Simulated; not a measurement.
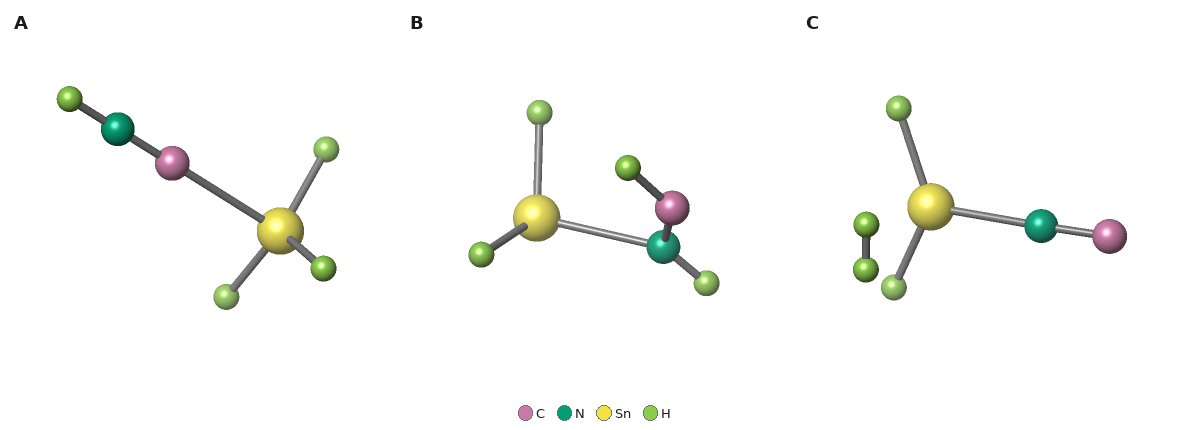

3 stationary structures of one formula. The species has charge +1 and is a spin singlet. Geometries: PBE0-D4/def2-TZVP. Electronic energies: RHF-CCSD(T) (frozen core)/def2-TZVPP, without zero-point energy. No frequency run is at hand to confirm each as a minimum. Each is one conformer, not always the lowest.

Question: Which structure is the most stable?

Answer: A is lowest (C3v); B lies 1.897 eV above it (Cs), C lies 2.159 eV above it (Cs).

Cost: 3 timed runs behind this (CCSD(T)/def2-TZVPP; inputs of 7 atoms) took 55 to 65 s of wall time each, on 2 threads of Arm Neoverse V1. The hosts were shared, so the times are rough. The program was a development build.
